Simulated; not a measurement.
BeNb₂CuAg₁₂: several calculations on one system

**1. Relaxation**

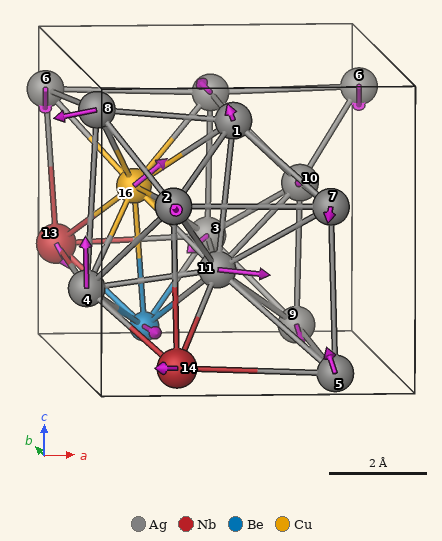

A relaxation of an amorphous cell of composition BeNb$_{2}$CuAg$_{12}$ (coarse preliminary run). The starting structure is drawn; purple arrows show the displacements (the part carried along by the change of the cell is left out), magnified 3 times.

The picture is a ball-and-stick view of the cell of the calculation, seen slightly off an axis.

Case: the quenched liquid.

These are results of DFT PBE, scalar-relativistic, plane waves, PAW, not measurements. Settings: plane-wave cutoff 420 eV; k-point mesh 2 × 2 × 2; occupations gaussian; smearing width 0.1 eV; mesh shifted by (0.5, 0.5, 0.5); no spin polarisation; cell and atoms relaxed; force threshold 0.04 eV/Å; at most 70 steps.

**What happened in the run?**

The largest move relative to the cell is that of the Be atom, 0.45 Å along −b. Largest moves by element: Be 0.45 Å, Ag 0.38 Å, Cu 0.31 Å, Nb 0.21 Å. The volume changes by +4.1 %, with a 6.521 → 8.039 Å (+23.3 %), b 6.253 → 5.829 Å (−6.8 %), c 6.507 → 5.878 Å (−9.7 %), α 90.5° → 92.7°, β 90.9° → 88.4°, γ 95.4° → 91.4°. Near-neighbour distances that change, for instance: Ag–Nb 3.377 → 4.408 Å, Ag–Cu 3.077 → 4.078 Å, Ag–Ag 2.739 → 3.736 Å, Ag–Nb 3.311 → 4.219 Å. Near contacts open: Ag–Ag (2.74 → 3.74 Å), Ag–Ag (2.85 → 3.74 Å). The energy falls by 2.425 eV per cell of the calculation in 18 accepted moves (22 points after the start). The largest force component left free by the constraints goes from 1 to 0.015 eV/Å. The pressure goes from 7.76 to −0.02 GPa. The line search rejected the trial steps at points 10, 16 of the run, counted from 0. At 2 points the geometry stayed and the basis and grid were re-selected for the new cell (energy shift of 0.120 eV per cell of the calculation at most each time).

Limits of the set-up: the k-point mesh may be coarse for a cell with partly filled bands; the periodic images lie only 6.3 Å apart, so the values are limited by the cell's size.

**2. Dynamics**

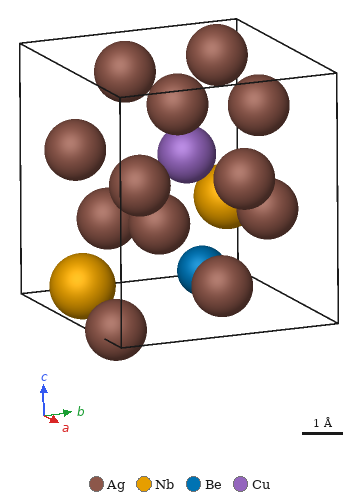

Starting frame of a dynamics run of an amorphous cell of composition BeNb2CuAg12 (16 atoms in the cell). It starts from the last geometry of an earlier run, with fresh velocities. A spheres-only model of the simulation cell, seen slightly off an axis.

These are results of an electronic-structure code, DFT PBE, scalar-relativistic, plane waves, PAW, not measurements.

Input file:
```yaml
crystal:
  lattice:
    - [6.513361, -0.302603, -0.049739]
    - [-0.302603, 6.245981, -0.02875]
    - [-0.049739, -0.02875, 6.506559]
  atoms:
    - { symbol: Ag, position: [0.5503991851, 0.4721743166, 0.8294264305] }
    - { symbol: Ag, position: [0.2650360129, 0.1311033237, 0.6189533329] }
    - { symbol: Ag, position: [0.5377124556, 0.8895212206, 0.3697052556] }
    - { symbol: Ag, position: [0.0837490977, 0.3613244203, 0.2829117389] }
    - { symbol: Ag, position: [0.7587800587, 0.0865426636, 0.0114724815] }
    - { symbol: Ag, position: [0.0561059628, 0.8826224509, 0.8794892959] }
    - { symbol: Ag, position: [0.8340575595, 0.1655439384, 0.5963326008] }
    - { symbol: Ag, position: [0.0826601535, 0.4461201092, 0.8607726039] }
    - { symbol: Ag, position: [0.7791957294, 0.5678632184, 0.143686118] }
    - { symbol: Ag, position: [0.819116853, 0.6542687159, 0.5723049034] }
    - { symbol: Ag, position: [0.4922794176, 0.4117440166, 0.3463184442] }
    - { symbol: Ag, position: [0.4786174631, 0.8796641009, 0.7705462226] }
    - { symbol: Nb, position: [0.0281128638, 0.9373610418, 0.304945533] }
    - { symbol: Nb, position: [0.362974878, 0.1159213109, 0.0975195802] }
    - { symbol: Be, position: [0.3123932257, 0.6911222631, 0.0922152346] }
    - { symbol: Cu, position: [0.2485744984, 0.6524303375, 0.5480911576] }
  symmetry: { detect: false }
basis:
  ecutwfc: 420
  xc_grid: 1
kpoints:
  mp_grid: { grid: [1, 1, 1], shift: [0.25, 0.25, 0.25] }
hamiltonian:
  xc: pbe
scf:
  occupations: { method: fermi_dirac, width: 0.131 }
  lower_state_search: "off"
  convergence: { dr2_threshold: 1.0e-05 }
output:
  forces: true
  stress: true
md:
  timestep: 1.5
  n_steps: 100
  ensemble: nvt_langevin
  friction: 0.03
  temperature: 1520.0
  initial_velocities: maxwell_boltzmann
  seed: 77946
```

Run as
```bash
dft run input.yaml --threads 2 --pin off --max-ram 5120MiB --backend cpu --events-out ev --progress --plain --runs-dir out
```

Predict how the run goes.

Over the second half the temperature averages 1700 K (spread ±162 K). The potential energy in the second half lies on average 118 meV per atom below the first frame. The mean pressure there is 12.3 GPa. In the second half of the run the atoms are, in the root-mean-square, this far from where they began (common drift taken out): Nb 0.41 Å, Cu 0.35 Å, Ag 0.31 Å, Be 0.27 Å. The run lasts only 150 fs, too short to tell vibration from diffusion.

Along the run (each row but the first and the last is the mean over the interval that it begins):

| time (fs) | potential energy (meV/atom) | T (K) | p (GPa) |
| --- | --- | --- | --- |
| 0.0 | 0.0 | 1425 | 13.4 |
| 24.0 | -75.5 | 1297 | 13.1 |
| 48.0 | -78.2 | 1190 | 13.3 |
| 72.0 | -104.4 | 1707 | 12.5 |
| 96.0 | -137.0 | 1620 | 11.3 |
| 120.0 | -116.1 | 1785 | 12.7 |
| 144.0 | -103.4 | 1683 | 13.2 |

The paths of the atoms:

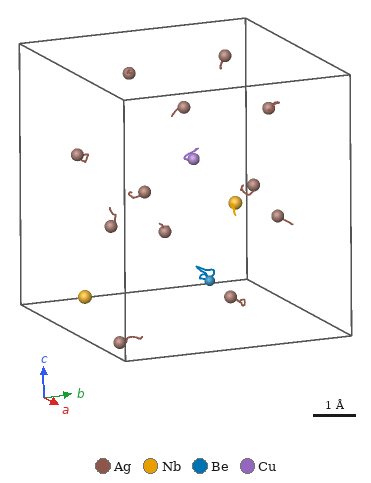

Limits of the set-up: the k-point mesh may be coarse for a cell with partly filled bands; the periodic images lie only 6.3 Å apart, so the values are limited by the cell's size.

The run took 3.5 min on 2 threads of Arm Neoverse V2, with other jobs on the host, peak memory 0.57 GiB.

**3. Dynamics**

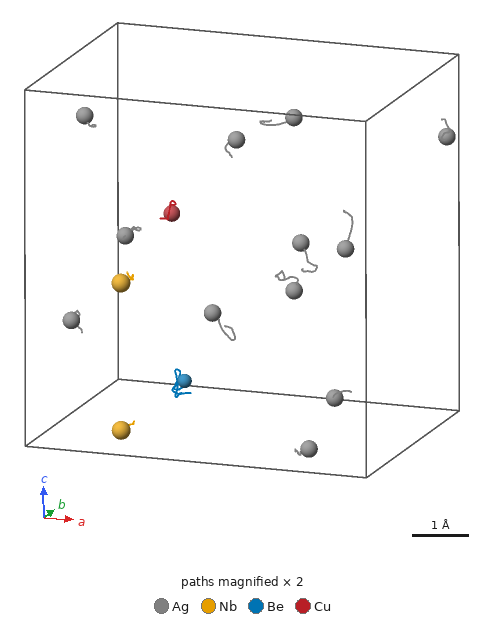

First-principles dynamics of an amorphous cell of composition BeNb2CuAg12 (16 atoms in the cell), 183 fs long. It starts from the last geometry of an earlier run, with fresh velocities. Lines trace each atom's path, in the colour of its element; spheres stand at the starting positions. The excursions are magnified 2 times. Seen slightly off an axis in the simulation cell.

Theory: DFT PBE, scalar-relativistic, plane waves, PAW. Settings: plane-wave cutoff 420 eV; k-point mesh 1 × 1 × 1; Fermi-Dirac smearing 0.05 eV; volume 0.96 times that of the reference cell; set temperature 300 K; time step 1.5 fs.

Describe the motion.

Answer. In the second half of the run the atoms are, in the root-mean-square, this far from where they began (common drift taken out): Ag 0.21 Å, Nb 0.17 Å, Be 0.13 Å, Cu 0.12 Å. The run lasts only 183 fs, too short to tell vibration from diffusion. The mean temperature in the second half is 295 K (standard deviation 55 K). The potential energy in the second half lies on average 56.6 meV per atom below the first frame. The first frame is far from relaxed (forces up to 2.3 eV/Å), so much of the motion is the structure settling. The mean pressure there is 7.4 GPa.

Limits of the set-up: the k-point mesh may be coarse for a cell with partly filled bands; the periodic images lie only 6.3 Å apart, so the values are limited by the cell's size.

Cost: 4.1 min on 2 threads of Arm Neoverse V2 (shared host), peak memory 0.59 GiB.
